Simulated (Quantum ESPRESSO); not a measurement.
**TiHg with spin–orbit coupling along several axes**

Aim: the energy of TiHg with its moments along several crystal axes.

Program: Quantum ESPRESSO 7.5. Level of theory: PBEsol; plane waves with PseudoDojo 0.4.1 SR PBEsol standard potentials, then spin–orbit coupling on the fully relativistic files of the same set. Results are calculated unless marked as measured.

**1. The starting structure**

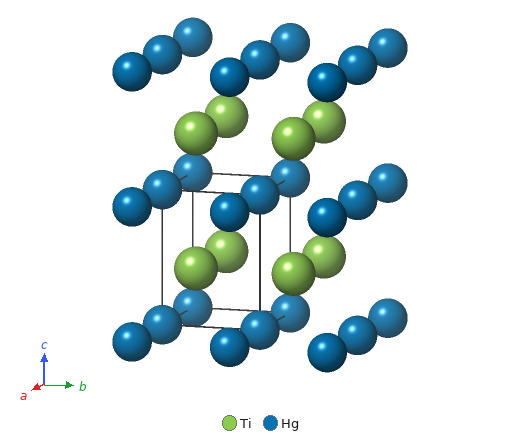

The cell as given, slightly off an axis (titanium green, mercury blue). 2×2×2 cells are drawn. Some periodic images of atoms are drawn too.

The cell comes from the Crystallography Open Database.

**2. Collinear run on scalar-relativistic files**

pw.in

```
&CONTROL
  calculation = 'scf'
  prefix = 'pwscf'
  outdir = './tmp'
  pseudo_dir = './pseudo'
  disk_io = 'low'
/
&SYSTEM
  ibrav = 0
  celldm(1) = 8
  nat = 2
  ntyp = 2
  ecutwfc = 63
  nbnd = 24
  occupations = 'smearing'
  smearing = 'fd'
  degauss = 0.00734986
  nspin = 2
  starting_magnetization(1) = 0.0833
  starting_magnetization(2) = 0
/
&ELECTRONS
  conv_thr = 4d-11
  electron_maxstep = 150
  mixing_beta = 0.3
/
ATOMIC_SPECIES
Ti     47.8670 Ti.upf
Hg    200.5920 Hg.upf
CELL_PARAMETERS alat
   0.7107732386249    0.0000000000000    0.0000000000000
   0.0000000000000    0.7107732386249    0.0000000000000
   0.0000000000000    0.0000000000000    0.9545479087016
ATOMIC_POSITIONS crystal
Ti      0.5000000000    0.5000000000    0.5000000000
Hg      0.0000000000    0.0000000000    0.0000000000
K_POINTS automatic
10 10 10 0 0 0
```

Launch:

```bash
$ OMP_NUM_THREADS=1 mpirun -n 4 pw.x -nk 4 -in pw.in > pw.out
```

The log of the run:

```text
Program PWSCF v.7.5 starts

     Message from routine setup:
     using ibrav=0 with symmetry is DISCOURAGED, use correct ibrav instead

     K-points division:     npool     =       4
     Subspace diagonalization in iterative solution of the eigenvalue problem:

     G-vector sticks info
     --------------------
     sticks:   dense  smooth     PW     G-vecs:    dense   smooth      PW
     Sum         657     657    193                16703    16703    2837

     Using Slab Decomposition

     bravais-lattice index     =            0
     lattice parameter (alat)  =       8.0000  a.u.
     unit-cell volume          =     246.9050 (a.u.)^3
     number of atoms/cell      =            2
     number of atomic types    =            2
     number of electrons       =        32.00
     number of Kohn-Sham states=           24
     kinetic-energy cutoff     =      63.0000  Ry
     charge density cutoff     =     252.0000  Ry
     scf convergence threshold =      4.0E-11
     mixing beta               =       0.3000
     number of iterations used =            8  plain     mixing
     Exchange-correlation= PBESOL
                           (   1   4  10   8   0   0   0)

     celldm(1)=   8.000000  celldm(2)=   0.000000  celldm(3)=   0.000000
     celldm(4)=   0.000000  celldm(5)=   0.000000  celldm(6)=   0.000000

     crystal axes: (cart. coord. in units of alat)
               a(1) = (   0.710773   0.000000   0.000000 )
               a(2) = (   0.000000   0.710773   0.000000 )
               a(3) = (   0.000000   0.000000   0.954548 )

     reciprocal axes: (cart. coord. in units 2 pi/alat)
               b(1) = (  1.406918  0.000000  0.000000 )
               b(2) = (  0.000000  1.406918  0.000000 )
               b(3) = (  0.000000  0.000000  1.047616 )

     PseudoPot. # 1 for Ti read from file:
     Ti.upf
     Pseudo is Norm-conserving + core correction, Zval = 12.0
     Generated using ONCVPSP code by D. R. Hamann
     Using radial grid of 1586 points,  6 beta functions with:
                l(1) =   0
                l(2) =   0
                l(3) =   1
                l(4) =   1
                l(5) =   2
                l(6) =   2

     PseudoPot. # 2 for Hg read from file:
     Hg.upf
     Pseudo is Norm-conserving + core correction, Zval = 20.0
     Generated using ONCVPSP code by D. R. Hamann
     Using radial grid of 1246 points,  7 beta functions with:
                l(1) =   0
                l(2) =   0
                l(3) =   1
                l(4) =   1
                l(5) =   2
                l(6) =   2
                l(7) =   3

     atomic species   valence    mass     pseudopotential
     Ti               12.00    47.86700     Ti( 1.00)
     Hg               20.00   200.59200     Hg( 1.00)

     Starting magnetic structure
     atomic species   magnetization
     Ti              0.083
     Hg              0.000

     16 Sym. Ops., with inversion, found

   Cartesian axes

     site n.     atom                  positions (alat units)
         1        Ti     tau(   1) = (   0.3553866   0.3553866   0.4772740  )
         2        Hg     tau(   2) = (   0.0000000   0.0000000   0.0000000  )

     number of k points=   126  Fermi-Dirac smearing, width (Ry)=  0.0073

     Number of k-points >= 100: set verbosity='high' to print them.

     Dense  grid:    16703 G-vectors     FFT dimensions: (  30,  30,  40)

     Generating pointlists ...
     new r_m :   0.2859 (alat units)  2.2872 (a.u.) for type    1
     new r_m :   0.2859 (alat units)  2.2872 (a.u.) for type    2

     Initial potential from superposition of free atoms

     starting charge      31.9985, renormalised to      32.0000
     Starting wfcs are   20 randomized atomic wfcs +    4 random wfcs

     Self-consistent Calculation

     iteration #  1     ecut=    63.00 Ry     beta= 0.30
     Davidson diagonalization with overlap
     ethr =  1.00E-02,  avg # of iterations =  3.4

     Threshold (ethr) on eigenvalues was too large:
     Diagonalizing with lowered threshold

     Davidson diagonalization with overlap
     ethr =  8.29E-04,  avg # of iterations =  1.0

     total energy              =    -451.66931818 Ry
     estimated scf accuracy    <       0.26892479 Ry

     total magnetization       =     0.61 Bohr mag/cell
     absolute magnetization    =     0.62 Bohr mag/cell

     iteration #  2     ecut=    63.00 Ry     beta= 0.30
     Davidson diagonalization with overlap
     ethr =  8.40E-04,  avg # of iterations =  2.1

     total energy              =    -451.71868210 Ry
     estimated scf accuracy    <       0.04639838 Ry

     total magnetization       =     0.62 Bohr mag/cell
     absolute magnetization    =     0.62 Bohr mag/cell

     iteration #  3     ecut=    63.00 Ry     beta= 0.30
     Davidson diagonalization with overlap
     ethr =  1.45E-04,  avg # of iterations =  2.2

     total energy              =    -451.72427790 Ry
     estimated scf accuracy    <       0.00617321 Ry

     total magnetization       =     0.64 Bohr mag/cell
     absolute magnetization    =     0.64 Bohr mag/cell

     [... further iterations left out ...]

     iteration # 15     ecut=    63.00 Ry     beta= 0.30
     Davidson diagonalization with overlap
     ethr =  9.75E-12,  avg # of iterations =  3.2

     total energy              =    -451.72559299 Ry
     estimated scf accuracy    <          6.2E-10 Ry

     total magnetization       =     0.58 Bohr mag/cell
     absolute magnetization    =     0.59 Bohr mag/cell

     iteration # 16     ecut=    63.00 Ry     beta= 0.30
     Davidson diagonalization with overlap
     ethr =  1.94E-12,  avg # of iterations =  3.0

     total energy              =    -451.72559299 Ry
     estimated scf accuracy    <          2.7E-10 Ry

     total magnetization       =     0.58 Bohr mag/cell
     absolute magnetization    =     0.59 Bohr mag/cell

     iteration # 17     ecut=    63.00 Ry     beta= 0.30
     Davidson diagonalization with overlap
     ethr =  8.54E-13,  avg # of iterations =  3.2

     total energy              =    -451.72559300 Ry
     estimated scf accuracy    <          4.9E-11 Ry

     total magnetization       =     0.58 Bohr mag/cell
     absolute magnetization    =     0.58 Bohr mag/cell

     iteration # 18     ecut=    63.00 Ry     beta= 0.30
     Davidson diagonalization with overlap
     ethr =  1.52E-13,  avg # of iterations =  3.0

     Magnetic moment per site  (integrated on atomic sphere of radius R)
     atom   1 (R=0.286)  charge= 10.4896  magn=  0.4581
     atom   2 (R=0.286)  charge= 18.4167  magn=  0.0142

     End of self-consistent calculation

     Number of k-points >= 100: set verbosity='high' to print the bands.

     the Fermi energy is    16.5237 ev

!    total energy              =    -451.72559300 Ry
     estimated scf accuracy    <          6.0E-12 Ry
     smearing contrib. (-TS)   =      -0.00558627 Ry
     internal energy E=F+TS    =    -451.72000673 Ry

     The total energy is F=E-TS. E is the sum of the following terms:
     one-electron contribution =    -169.96802736 Ry
     hartree contribution      =      96.91915758 Ry
     xc contribution           =     -72.20049885 Ry
     ewald contribution        =    -306.47063810 Ry

     total magnetization       =     0.58 Bohr mag/cell
     absolute magnetization    =     0.58 Bohr mag/cell

     convergence has been achieved in  18 iterations

=------------------------------------------------------------------------------=
   JOB DONE.
=------------------------------------------------------------------------------=
```

It took 75 s on 4 MPI ranks of Arm Neoverse V1, shared host; peak memory 0.42 GiB.

Spin moment in the atom's sphere by atom:

```
atom  spin moment in the atom's sphere (μB)
 Ti1                                  0.458
 Hg2                                  0.014
```

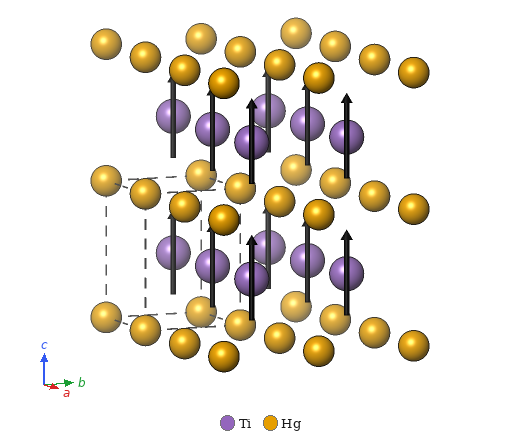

Spin moment in the atom's sphere as arrows, the longest 0.458 μB. Up and down stand for the sign. Arrows give size and sign along the axis of quantisation, drawn up and down the page. 3×2×2 cells are drawn. Some periodic images of atoms are drawn too.

Read from the output:

- smearing term TS: 0.07601 eV
- magnetization: 0.58 μB
- absolute magnetization: 0.584 μB
- final state: ferromagnetic

**3. One pass along [001] on 13×13×13**

Each pass runs in a folder of its own that holds a copy of a collinear save from that input. The collinear spin density is turned to the axis, and its potential is diagonalised once with spin–orbit coupling on fully relativistic PseudoDojo files; the sums over occupied states, with the smearing term, are then compared.

pass.in

```
&CONTROL
  calculation = 'nscf'
  prefix = 'pwscf'
  outdir = './tmp'
  pseudo_dir = './pseudo_fr'
  disk_io = 'nowf'
/
&SYSTEM
  ibrav = 0
  celldm(1) = 8
  nat = 2
  ntyp = 2
  ecutwfc = 63
  nbnd = 46
  occupations = 'smearing'
  smearing = 'fd'
  degauss = 0.00734986
  noncolin = .true.
  lspinorb = .true.
  lforcet = .true.
  starting_magnetization(1) = 0.0833
  angle1(1) = 0
  angle2(1) = 0
  starting_magnetization(2) = 0
  angle1(2) = 0
  angle2(2) = 0
/
&ELECTRONS
  conv_thr = 4d-11
  electron_maxstep = 150
  mixing_beta = 0.3
  startingpot = 'file'
  startingwfc = 'random'
  diago_thr_init = 1d-09
  diago_full_acc = .true.
/
ATOMIC_SPECIES
Ti     47.8670 Ti.upf
Hg    200.5920 Hg.upf
CELL_PARAMETERS alat
   0.7107732386249    0.0000000000000    0.0000000000000
   0.0000000000000    0.7107732386249    0.0000000000000
   0.0000000000000    0.0000000000000    0.9545479087016
ATOMIC_POSITIONS crystal
Ti      0.5000000000    0.5000000000    0.5000000000
Hg      0.0000000000    0.0000000000    0.0000000000
K_POINTS automatic
13 13 13 0 0 0
```

Launch:

```bash
$ OMP_NUM_THREADS=1 mpirun -n 4 pw.x -nk 4 -in pass.in > pass.out
```

The log of the run:

```text
[banner, memory and clock lines left out]
Program PWSCF v.7.5 starts

     Fixed quantization axis for GGA:     0.000000    0.000000    1.000000
     Message from routine setup:
     using ibrav=0 with symmetry is DISCOURAGED, use correct ibrav instead

     bravais-lattice index     =            0
     lattice parameter (alat)  =       8.0000  a.u.
     unit-cell volume          =     246.9050 (a.u.)^3
     number of atoms/cell      =            2
     number of atomic types    =            2
     number of electrons       =        32.00
     number of Kohn-Sham states=           46
     kinetic-energy cutoff     =      63.0000  Ry
     charge density cutoff     =     252.0000  Ry
     Exchange-correlation= PBESOL
                           (   1   4  10   8   0   0   0)
     Noncollinear calculation with spin-orbit

     [... lines left out ...]
     PseudoPot. # 1 for Ti read from file:
     Ti.upf
     Pseudo is Norm-conserving + core correction, Zval = 12.0

     PseudoPot. # 2 for Hg read from file:
     Hg.upf
     Pseudo is Norm-conserving + core correction, Zval = 20.0

     atomic species   valence    mass     pseudopotential
     Ti               12.00    47.86700     Ti( 1.00)
     Hg               20.00   200.59200     Hg( 1.00)

     16 Sym. Ops., with inversion, found

   Cartesian axes

     site n.     atom                  positions (alat units)
         1        Ti     tau(   1) = (   0.3553866   0.3553866   0.4772740  )
         2        Hg     tau(   2) = (   0.0000000   0.0000000   0.0000000  )

     number of k points=   196  Fermi-Dirac smearing, width (Ry)=  0.0073

     Number of k-points >= 100: set verbosity='high' to print them.

     Dense  grid:    16703 G-vectors     FFT dimensions: (  30,  30,  40)

     Generating pointlists ...
     new r_m :   0.2859 (alat units)  2.2872 (a.u.) for type    1
     new r_m :   0.2859 (alat units)  2.2872 (a.u.) for type    2
     Message from routine read_rhog:
     some spin components not found

 -----------
Spin angles Theta, Phi (degree) =   0.0000  0.0000
 -----------

     The potential is recalculated from file :
     [... lines left out ...]
     Starting wfcs are random

     Band Structure Calculation
     Davidson diagonalization with overlap

     ethr =  1.00E-09,  avg # of iterations = 32.6

     End of band structure calculation

     Number of k-points >= 100: set verbosity='high' to print the bands.

     the Fermi energy is    16.5256 ev
     (compare with:    16.5237 eV, computed in scf)
```

The job ended after 2.2 min (4 MPI ranks; peak memory 0.28 GiB).

**4. One pass along [100] on 13×13×13**

Edit pass.in of step 3 so:

```diff
@@ -21,6 +21,6 @@
   starting_magnetization(1) = 0.0833
-  angle1(1) = 0
+  angle1(1) = 90
   angle2(1) = 0
   starting_magnetization(2) = 0
-  angle1(2) = 0
+  angle1(2) = 90
   angle2(2) = 0
```

The log of the run:

```text
     [... lines left out ...]
Program PWSCF v.7.5 starts
     [... lines left out ...]
     number of atoms/cell      =            2
     [... lines left out ...]
     number of electrons       =        32.00
     number of Kohn-Sham states=           46
     kinetic-energy cutoff     =      63.0000  Ry
     charge density cutoff     =     252.0000  Ry
     [... lines left out ...]
     Noncollinear calculation with spin-orbit
     [... lines left out ...]
      8 Sym. Ops., with inversion, found
     [... lines left out ...]
     number of k points=   343  Fermi-Dirac smearing, width (Ry)=  0.0073
     [... lines left out ...]
Spin angles Theta, Phi (degree) =  90.0000  0.0000
     [... lines left out ...]
     the Fermi energy is    16.5257 ev
     (compare with:    16.5237 eV, computed in scf)
```

Wall time 3.8 min (4 MPI ranks); peak memory 0.28 GiB.

**5. The smearing term**

The sum of energies times occupations is what pw.x prints as eband (for fewer than 100 k points). With Fermi–Dirac smearing the quantity to compare holds −TS as well, computed here from the energies and weights in the run's XML file (meV a cell, from the first axis, mesh 13×13×13):

```
 axis  plain sum      −TS  free energy
[001]     0.0000   0.0000       0.0000
[100]     0.2474  -0.1399       0.1075
```

[end of part 1 of 2]

[Logs and program files are shortened in this print: banners, set-up blocks, solver, clock and traceback lines can be left out without a mark of their own.]

[Logs are printed without paths, hosts, clocks, repeated set-up lines and the standing remarks that a program may print on its own settings, such as how far it seeks lower states.]

[Hosts, paths, dates, database ids (printed as entryN), source tags and the programs' standing remarks are cut or masked in the printed files.]

[Where a cell is said to come from a database of computed structures, the database is the Materials Project.]
